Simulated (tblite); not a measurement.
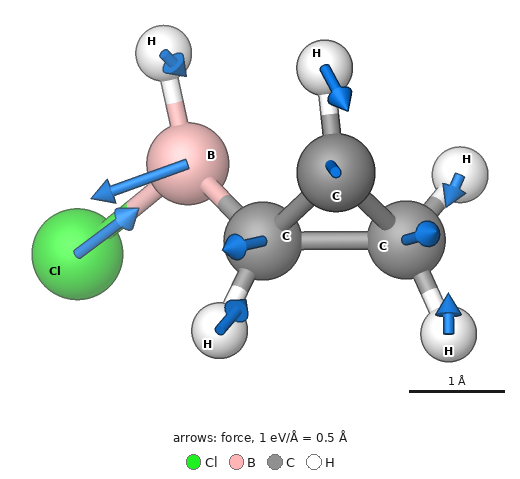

Starting geometry of C3H5BCl (multiplicity 2) with the computed forces as blue arrows. The picture is a ball-and-stick view, seen at a tilt.

Method: GFN2-xTB geometry optimisation, gas phase in tblite. 

What follows when this structure is relaxed?

It isn't relaxed: the largest force vector, on a C atom, is 2.90 eV/Å. The final displacements follow the starting forces only in part (cosine between the two patterns 0.31). The largest move after the best rigid fit is that of an H atom, 0.82 Å. Largest moves by element: H 0.82 Å, Cl 0.69 Å, C 0.16 Å, B 0.11 Å. Near-neighbour distances that change, for instance: B–Cl 1.859 → 1.700 Å, C–C 1.512 → 1.444 Å, C–C 1.526 → 1.477 Å, C–H 1.112 → 1.069 Å. Bond angles that change, for instance: C–C–H 111.3° → 130.7°, C–C–H 117.7° → 131.7°, C–C–H 113.2° → 120.1°. Over 61 geometry steps the energy falls by 0.786 eV.

The GFN2-xTB geometry optimisation behind this (10 atoms in its input) needed 0.24 s of wall time on one thread of Arm Neoverse V1, with a peak memory of 0.18 GiB. The host was shared, so the time is rough.
